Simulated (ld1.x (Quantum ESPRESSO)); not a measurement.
# Copper: generating and testing a PAW potential

Do these settings give a usable potential? It is generated, then checked for transferability, scattering, ghosts and hardness.

The numbers are computed with ld1.x (Quantum ESPRESSO) 7.5 (PBE, scalar-relativistic, spin-unpolarised reference atom).

### Step 1. Starting point

Typed settings, in words:

```
element                 : copper (Cu, Z = 29)
type                    : PAW
frozen core             : [Ne]
valence charge          : 19
reference configuration : 3s2 3p6 3d10 4s1 4p0
partial waves           : 3s (bound): rcut 0.95, rcutus 1.05 bohr; 4s (bound): rcut 0.95, rcutus 1.05 bohr; 3p (bound): rcut 1.25, rcutus 1.45 bohr; 4p (bound, empty): rcut 1.25, rcutus 1.45 bohr; 3d (bound): rcut 0.90, rcutus 1.00 bohr; 3d channel at 1.1 Ry: rcut 0.90, rcutus 1.00 bohr
local potential         : all-electron potential smoothed inside 1.25 bohr (lloc = -1)
core correction         : Bessel-smoothed model core inside 1.00 bohr
augmentation charge     : BESSEL, radius 0.80 bohr
```

An earlier all-electron run gives the scale for the radii.

All-electron outer shells of the reference configuration (PBE, scalar-relativistic, ld1.x):

```csv
shell,level (eV),outermost node (bohr),outermost maximum (bohr)
2s,-1062.47,0.07,0.20
2p,-916.98,–,0.16
3s,-114.70,0.29,0.61
3p,-72.14,0.26,0.62
3d,-5.04,–,0.60
4s,-4.61,0.89,2.27
4p,-0.70,0.97,3.65
```

### Step 2. Generation

The input, Cu.in:

```
 &input
   title='Cu', zed=29., rel=1, dft='PBE', iswitch=3,
   config='[Ar] 3d10 4s1 4p0',
   nld=3, rlderiv=1.60, eminld=-10.0, emaxld=5.0, deld=0.04
 /
 &inputp
   pseudotype=3, lpaw=.true., tm=.true., lloc=-1, rcloc=1.25,
   nlcc=.true., new_core_ps=.true., rcore=1.00,
   which_augfun='BESSEL', rmatch_augfun=0.80,
   file_pseudopw='Cu.UPF', file_wfcaegen='ae.wfc', file_wfcncgen='nc.wfc', file_beta='beta', file_chi='chi', file_wfcusgen='us.wfc'
 /
6
3S  1  0   2.00   0.00  0.95  1.05  0.0
4S  2  0   1.00   0.00  0.95  1.05  0.0
3P  2  1   6.00   0.00  1.25  1.45  0.0
4P  3  1   0.00   0.00  1.25  1.45  0.0
3D  3  2  10.00   0.00  0.90  1.00  0.0
3D  3  2   0.00   1.10  0.90  1.00  0.0
 &test
   configts(1)='3s2 3p6 3d10 4s1 4p0'
 /
```

On the command line:

```sh
$ ld1.x < Cu.in > Cu.out
```

Output in Cu.out (without the banner and most projector matrices):

```text
     Program LD1 v.7.5
     --------------------------- All-electron run ----------------------------

     Cu
     scalar relativistic calculation

     atomic number is 29.00
     dft =PBE   lsd =0 sic =0 latt =0  beta=0.20 tr2=1.0E-14
     Exchange-correlation= PBE
                           (   1   4   3   4   0   0   0)
     mesh =1199 r(mesh) = 100.25372 a.u. xmin = -7.00 dx = 0.01250
     1 Ry =  13.60569312 eV, c = 137.03599908

     n l     nl                  e(Ry)          e(Ha)          e(eV)
     1 0     1S 1( 2.00)      -650.5489      -325.2745     -8851.1694
     2 0     2S 1( 2.00)       -78.0904       -39.0452     -1062.4738
     2 1     2P 1( 6.00)       -67.3965       -33.6983      -916.9763
     3 0     3S 1( 2.00)        -8.4305        -4.2153      -114.7030
     3 1     3P 1( 6.00)        -5.3024        -2.6512       -72.1430
     3 2     3D 1(10.00)        -0.3703        -0.1851        -5.0378
     4 0     4S 1( 1.00)        -0.3388        -0.1694        -4.6093
     4 1     4P 1( 0.00)        -0.0512        -0.0256        -0.6967

     final scf error:  5.3E-15 reached in  32 iterations

     Etot =   -3309.701531 Ry,   -1654.850765 Ha,  -45030.783357 eV

     Ekin =    3358.932341 Ry,    1679.466170 Ha,   45700.602648 eV
     Encl =   -7969.314771 Ry,   -3984.657386 Ha, -108428.051175 eV
     Eh   =    1435.751702 Ry,     717.875851 Ha,   19534.397054 eV
     Exc  =    -135.070802 Ry,     -67.535401 Ha,   -1837.731883 eV

     normalization and overlap integrals

     s(1S/1S) =  1.000000  <r> =   0.0521  <r2> =    0.0037  r(max) =   0.0341
     s(2S/2S) =  1.000000  <r> =   0.2352  <r2> =    0.0653  r(max) =   0.1960
     s(2P/2P) =  1.000000  <r> =   0.2064  <r2> =    0.0523  r(max) =   0.1585
     s(3S/3S) =  1.000000  <r> =   0.7119  <r2> =    0.5863  r(max) =   0.6112
     s(3P/3P) =  1.000000  <r> =   0.7494  <r2> =    0.6650  r(max) =   0.6189
     s(3D/3D) =  1.000000  <r> =   1.0474  <r2> =    1.5756  r(max) =   0.6036
     s(4S/4S) =  1.000000  <r> =   2.9362  <r2> =   10.2155  r(max) =   2.2710
     s(4P/4P) =  1.000000  <r> =   5.1791  <r2> =   33.4210  r(max) =   3.6517

     ------------------------ End of All-electron run ------------------------

     --------------------- Generating PAW atomic setup --------------------

      Generating local potential from pseudized AE potential:
      Matching radius rcloc =   1.2500

      Local pseudo, rcloc= 1.262 Estimated cut-off energy=    15.72 Ry

      Computing core charge for nlcc:

       r > 1.01 : true rho core
      Core charge pseudized with two Bessel functions
      Integrated core pseudo-charge :   0.01
      Wfc-us  3S rcutus= 1.059  Estimated cut-off energy=    46.91 Ry
      Wfc-us  4S rcutus= 1.059  Estimated cut-off energy=    91.67 Ry
      Wfc-us  3P rcutus= 1.466  Estimated cut-off energy=    40.13 Ry
      Wfc-us  4P rcutus= 1.466  Estimated cut-off energy=    76.03 Ry
      Wfc-us  3D rcutus= 1.008  Estimated cut-off energy=   112.42 Ry
      Wfc-us  3D rcutus= 1.008  Estimated cut-off energy=   120.57 Ry

     Required augmentation: BESSEL   radius:    0.800000
     Suggested rho cutoff for augmentation: 153.33 Ry

     Estimated PAW energy = -486.615050 Ryd

     The PAW screened D coefficients
     3.26947     1.11711     0.00000     0.00000     0.00000     0.00000
     1.11711     0.24457     0.00000     0.00000     0.00000     0.00000
     0.00000     0.00000    -4.45682    -0.06913     0.00000     0.00000
     0.00000     0.00000    -0.06913    -0.31570     0.00000     0.00000
     0.00000     0.00000     0.00000     0.00000    -3.59461    -2.33140
     0.00000     0.00000     0.00000     0.00000    -2.33140    -1.49964

     The PAW descreened D coefficients (US)
    -1.95781    -0.71528     0.00000     0.00000     0.00000     0.00000
    -0.71528    -0.33791     0.00000     0.00000     0.00000     0.00000
     0.00000     0.00000     8.40938    -1.70848     0.00000     0.00000
     0.00000     0.00000    -1.70848    -1.54108     0.00000     0.00000
     0.00000     0.00000     0.00000     0.00000     0.75836     0.77691
     0.00000     0.00000     0.00000     0.00000     0.77691     0.71707

     ------------------- End of pseudopotential generation -------------------

     [... the all-electron block is printed once more ...]


     Computing logarithmic derivative in   1.59038
     Computing logarithmic derivative in   1.59038
     Computing the partial wave expansion
     R is outside the sphere for l=    0 j= 0.00
     R is outside the sphere for l=    0 j= 0.00
     R is outside the sphere for l=    1 j= 0.00
     R is outside the sphere for l=    1 j= 0.00
     R is outside the sphere for l=    2 j= 0.00
     R is outside the sphere for l=    2 j= 0.00

     ---------------------- Testing the pseudopotential ----------------------

     Cu
     scalar relativistic calculation

     atomic number is 29.00   valence charge is 19.00
     dft = SLA  PW   PBX  PBC   lsd =0 sic =0 latt =0  beta=0.20 tr2=1.0E-14
     mesh =1199 r(mesh) = 100.25372 xmin = -7.00 dx = 0.01250

     n l     nl             e AE (Ry)        e PS (Ry)    De AE-PS (Ry)
     1 0     3S   1( 2.00)       -8.43051       -8.43056        0.00004
     2 1     3P   1( 6.00)       -5.30241       -5.30242        0.00000
     3 2     3D   1(10.00)       -0.37027       -0.37031        0.00004
     2 0     4S   1( 1.00)       -0.33878       -0.33880        0.00002
     3 1     4P   1( 0.00)       -0.05121       -0.05125        0.00004

     eps = 2.0E-15  iter = 10

     Etot =   -3309.701531 Ry,   -1654.850765 Ha,  -45030.783357 eV
     Etotps =  -486.614945 Ry,    -243.307472 Ha,   -6620.733604 eV

     Ekin =     438.295456 Ry,     219.147728 Ha,    5963.313473 eV
     Encl =   -1143.118109 Ry,    -571.559055 Ha,  -15552.914196 eV
     Ehrt =     353.278485 Ry,     176.639243 Ha,    4806.598659 eV
     Ecxc =    -135.070777 Ry,     -67.535388 Ha,   -1837.731540 eV
     (Ecc =      -0.005553 Ry,      -0.002776 Ha,      -0.075548 eV)

     ---------------------- End of pseudopotential test ----------------------
```

Wall time 2.1 s (1 thread of Neoverse-V1, shared host). This counts the later configuration tests of the new file too.

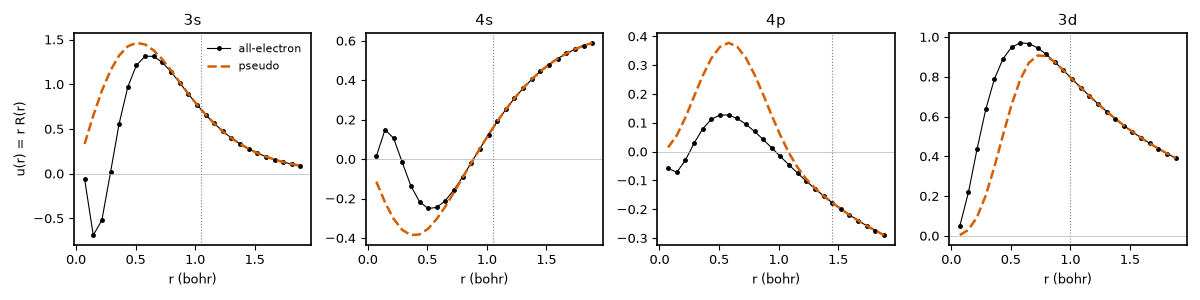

Bound waves of the atom and their pseudo partners (3s, 4s, 4p, 3d), with the matching radii dotted. The curves join 26 sampled radii, too few to resolve the innermost nodes.

### Step 3. Testing the new file in other configurations

The input, Cu.test.in:

```
 &input
   title='Cu', zed=29., rel=1, dft='PBE', iswitch=2,
   config='[Ar] 3d10 4s1 4p0'
 /
 &test
   file_pseudo='Cu.UPF', nconf=8,
   configts(1)='3s2 3p6 3d10 4s1 4p0',
   configts(2)='3s2 3p6 3d10 4s0 4p0',
   configts(3)='3s2 3p6 3d9 4s0 4p0',
   configts(4)='3s2 3p6 3d8 4s0 4p0',
   configts(5)='3s2 3p6 3d9 4s1 4p1',
   configts(6)='3s2 3p6 3d9 4s2 4p0',
   configts(7)='3s1 3p6 3d10 4s1 4p0',
   configts(8)='3s2 3p6 3d9 4s1 4p0'
 /
```

On the command line:

```sh
$ ld1.x < Cu.test.in > Cu.test.out
```

Cu.test.out, the pseudopotential blocks:

```text
     ---------------------- Testing the pseudopotential ----------------------

     Cu
     scalar relativistic calculation

     atomic number is 29.00   valence charge is 19.00
     dft =SLA  PW   PBX  PBC   lsd =0 sic =0 latt =0  beta=0.20 tr2=1.0E-14
     mesh =1199 r(mesh) = 100.25372 xmin = -7.00 dx = 0.01250

     n l     nl             e AE (Ry)        e PS (Ry)    De AE-PS (Ry)
     1 0     3S   1( 2.00)       -8.43051       -8.43056        0.00004
     2 1     3P   1( 6.00)       -5.30241       -5.30242        0.00000
     3 2     3D   1(10.00)       -0.37027       -0.37031        0.00004
     2 0     4S   1( 1.00)       -0.33878       -0.33880        0.00002
     3 1     4P   1( 0.00)       -0.05121       -0.05125        0.00004

     eps = 2.0E-15  iter = 10

     Etot =   -3309.701531 Ry,   -1654.850765 Ha,  -45030.783357 eV
     Etotps =  -486.614945 Ry,    -243.307472 Ha,   -6620.733604 eV

     Ekin =     438.295456 Ry,     219.147728 Ha,    5963.313472 eV
     Encl =   -1143.118109 Ry,    -571.559055 Ha,  -15552.914196 eV
     Ehrt =     353.278485 Ry,     176.639243 Ha,    4806.598659 eV
     Ecxc =    -135.070777 Ry,     -67.535388 Ha,   -1837.731540 eV
     (Ecc =      -0.005553 Ry,      -0.002776 Ha,      -0.075548 eV)

     ---------------------- End of pseudopotential test ----------------------

     ---------------------- Testing the pseudopotential ----------------------

     Cu
     [...]
     n l     nl             e AE (Ry)        e PS (Ry)    De AE-PS (Ry)
     1 0     3S   1( 2.00)       -9.06400       -9.06395       -0.00004
     2 1     3P   1( 6.00)       -5.93825       -5.93813       -0.00012
     3 2     3D   1(10.00)       -1.00387       -1.00385       -0.00002
     2 0     4S   1( 0.00)       -0.87409       -0.87412        0.00003
     3 1     4P   1( 0.00)       -0.48142       -0.48150        0.00008

     eps = 6.3E-15  iter = 16

     Etot =   -3309.102669 Ry,   -1654.551334 Ha,  -45022.635421 eV
     Etotps =  -486.015995 Ry,    -243.007998 Ha,   -6612.584485 eV
     dEtot_ae =       0.598862 Ry
     dEtot_ps =       0.598949 Ry,   Delta E=      -0.000087 Ry

     [...]
     ---------------------- End of pseudopotential test ----------------------

     ---------------------- Testing the pseudopotential ----------------------

     Cu
     [...]
     n l     nl             e AE (Ry)        e PS (Ry)    De AE-PS (Ry)
     1 0     3S   1( 2.00)      -10.31083      -10.31106        0.00023
     2 1     3P   1( 6.00)       -7.17487       -7.17564        0.00077
     3 2     3D   1( 9.00)       -2.17762       -2.17780        0.00017
     2 0     4S   1( 0.00)       -1.64243       -1.64230       -0.00013
     3 1     4P   1( 0.00)       -1.12816       -1.12891        0.00075

     eps = 2.8E-16  iter = 14

     Etot =   -3307.534761 Ry,   -1653.767381 Ha,  -45001.302955 eV
     Etotps =  -484.447977 Ry,    -242.223988 Ha,   -6591.250505 eV
     dEtot_ae =       2.166770 Ry
     dEtot_ps =       2.166968 Ry,   Delta E=      -0.000198 Ry

     [...]
     ---------------------- End of pseudopotential test ----------------------

     ---------------------- Testing the pseudopotential ----------------------

     Cu
     [...]
     n l     nl             e AE (Ry)        e PS (Ry)    De AE-PS (Ry)
     1 0     3S   1( 2.00)      -11.81043      -11.81218        0.00175
     2 1     3P   1( 6.00)       -8.65850       -8.66187        0.00337
     3 2     3D   1( 8.00)       -3.59499       -3.59666        0.00168
     2 0     4S   1( 0.00)       -2.53770       -2.53635       -0.00135
     3 1     4P   1( 0.00)       -1.91536       -1.92307        0.00771  !

     eps = 3.8E-15  iter = 13

     Etot =   -3304.666857 Ry,   -1652.333428 Ha,  -44962.283127 eV
     Etotps =  -481.579116 Ry,    -240.789558 Ha,   -6552.217673 eV
     dEtot_ae =       5.034674 Ry
     dEtot_ps =       5.035828 Ry,   Delta E=      -0.001154 Ry

     [...]
     ---------------------- End of pseudopotential test ----------------------

     ---------------------- Testing the pseudopotential ----------------------

     Cu
     [...]
     n l     nl             e AE (Ry)        e PS (Ry)    De AE-PS (Ry)
     1 0     3S   1( 2.00)       -8.97493       -8.97529        0.00035
     2 1     3P   1( 6.00)       -5.83772       -5.83950        0.00178
     3 2     3D   1( 9.00)       -0.85163       -0.85202        0.00040
     2 0     4S   1( 1.00)       -0.52491       -0.52482       -0.00009
     3 1     4P   1( 1.00)       -0.15499       -0.15483       -0.00015

     eps = 3.3E-15  iter = 16

     Etot =   -3309.200967 Ry,   -1654.600483 Ha,  -45023.972836 eV
     Etotps =  -486.114134 Ry,    -243.057067 Ha,   -6613.919724 eV
     dEtot_ae =       0.500564 Ry
     dEtot_ps =       0.500811 Ry,   Delta E=      -0.000247 Ry

     [...]
     ---------------------- End of pseudopotential test ----------------------

     ---------------------- Testing the pseudopotential ----------------------

     Cu
     [...]
     n l     nl             e AE (Ry)        e PS (Ry)    De AE-PS (Ry)
     1 0     3S   1( 2.00)       -8.81962       -8.82024        0.00062
     2 1     3P   1( 6.00)       -5.68196       -5.68330        0.00134
     3 2     3D   1( 9.00)       -0.69958       -0.70006        0.00048
     2 0     4S   1( 2.00)       -0.42717       -0.42712       -0.00004
     3 1     4P   1( 0.00)       -0.08609       -0.08599       -0.00010

     eps = 1.7E-15  iter = 13

     Etot =   -3309.556741 Ry,   -1654.778371 Ha,  -45028.813395 eV
     Etotps =  -486.470005 Ry,    -243.235003 Ha,   -6618.761607 eV
     dEtot_ae =       0.144790 Ry
     dEtot_ps =       0.144939 Ry,   Delta E=      -0.000150 Ry

     [...]
     ---------------------- End of pseudopotential test ----------------------

     ---------------------- Testing the pseudopotential ----------------------

     Cu
     [...]
     n l     nl             e AE (Ry)        e PS (Ry)    De AE-PS (Ry)
     1 0     3S   1( 1.00)       -9.60294       -9.60425        0.00131
     2 1     3P   1( 6.00)       -6.46440       -6.46661        0.00222
     3 2     3D   1(10.00)       -1.45712       -1.45771        0.00058
     2 0     4S   1( 1.00)       -1.00538       -1.00525       -0.00013
     3 1     4P   1( 0.00)       -0.56686       -0.56719        0.00033

     eps = 6.8E-16  iter = 12

     Etot =   -3300.717584 Ry,   -1650.358792 Ha,  -44908.550533 eV
     Etotps =  -477.628330 Ry,    -238.814165 Ha,   -6498.464487 eV
     dEtot_ae =       8.983947 Ry
     dEtot_ps =       8.986614 Ry,   Delta E=      -0.002667 Ry

     [...]
     ---------------------- End of pseudopotential test ----------------------

     ---------------------- Testing the pseudopotential ----------------------

     Cu
     [...]
     n l     nl             e AE (Ry)        e PS (Ry)    De AE-PS (Ry)
     1 0     3S   1( 2.00)       -9.50984       -9.51037        0.00052
     2 1     3P   1( 6.00)       -6.37323       -6.37441        0.00119
     3 2     3D   1( 9.00)       -1.38593       -1.38633        0.00041
     2 0     4S   1( 1.00)       -0.99920       -0.99913       -0.00007
     3 1     4P   1( 0.00)       -0.56486       -0.56490        0.00004

     eps = 4.0E-16  iter = 13

     Etot =   -3308.850568 Ry,   -1654.425284 Ha,  -45019.205425 eV
     Etotps =  -485.763816 Ry,    -242.881908 Ha,   -6609.153406 eV
     dEtot_ae =       0.850962 Ry
     dEtot_ps =       0.851129 Ry,   Delta E=      -0.000167 Ry

     [...]
     ---------------------- End of pseudopotential test ----------------------
```

The tests as a table, with energies relative to 3s2 3p6 3d10 4s1 4p0.

```csv
valence configuration,charge,ΔE all-electron (eV),error AE − PS (meV)
3s2 3p6 3d10 4s0 4p0,+1,8.148,-1.2
3s2 3p6 3d9 4s0 4p0,+2,29.480,-2.7
3s2 3p6 3d8 4s0 4p0,+3,68.500,-16
3s2 3p6 3d9 4s1 4p1,0,6.811,-3.4
3s2 3p6 3d9 4s2 4p0,0,1.970,-2.0
3s1 3p6 3d10 4s1 4p0,+1,122.233,-36
3s2 3p6 3d9 4s1 4p0,+1,11.578,-2.3
```

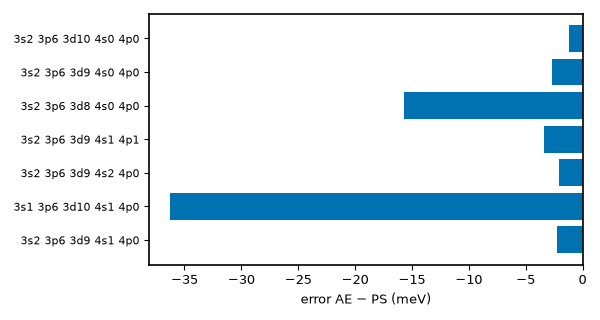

Error of the potential in each test configuration.

### Step 4. Scattering by logarithmic derivatives

Taken from the files of the generation run. The phase is arctan(r·u′/u) with u = r·R, unwrapped, with energies in Ry. A pole is an energy at which the radial function vanishes at the test radius. The pseudo phase is shifted by a multiple of π to meet the all-electron one at the reference energy. Levels narrower than the energy grid can be missing from the poles. Left out: s, where the overlap operator is not positive , so their phases aren't trusted. The last column is the largest difference on the grid between −1 and +1 Ry.

| channel | radius (bohr) | reference (Ry) | poles AE | poles PS | window around the reference with phases within 0.05 rad (Ry) | largest difference near zero (rad) |
| --- | --- | --- | --- | --- | --- | --- |
| p | 1.59 | -0.05 | -4.97 | -4.97 | below 2.1 | 0.002 |
| d | 1.59 | -0.37 | 0.43 | 0.43 | the whole range | 0.000 |

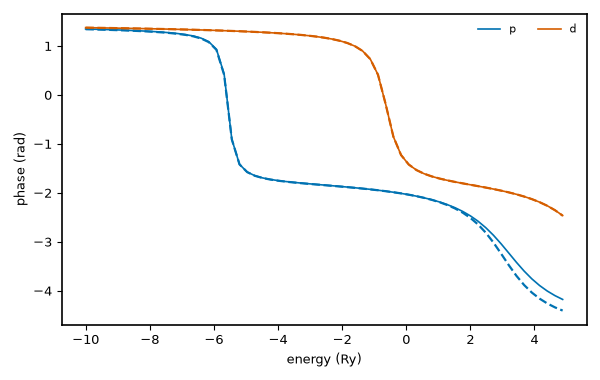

Phases by channel: all-electron solid, pseudo dashed.

### Step 5. Cutoff and ghost test in a Bessel basis

This step uses the generator's waves and projectors in a separate script. Basis: spherical Bessel functions vanishing at 20 bohr, q² up to the cutoff; potential fixed at the reference.

No cutoffs are read. The overlap operator is not positive in s (lowest eigenvalue -1.609), so the test is not defined there. The ghost test is not conclusive.

### Step 6. What came out

| quantity | value |
| --- | --- |
| cutoffs | not determined |
| bound ghosts | not determined |
| largest test error (AE − PS) | -36 meV, for 3s1 3p6 3d10 4s1 4p0 |
| largest phase difference near zero energy, channels read | 0.002 rad |
| lowest eigenvalue of the overlap (Bessel basis) | -1.609 (s) |

In words: The overlap operator is not positive definite in s, so a plane-wave run would break down once the basis is large enough. By total energies transferability is fair: the largest error is 36 meV on 122.2 eV, for 3s1 3p6 3d10 4s1 4p0. That test lies far up in energy; among those under 40 eV, nearer to bonding, the largest error is 3.4 meV. No cutoffs are read. Ghosts could not be judged. Near zero energy the phases of the channels with partial waves that could be evaluated agree within 0.002 rad.
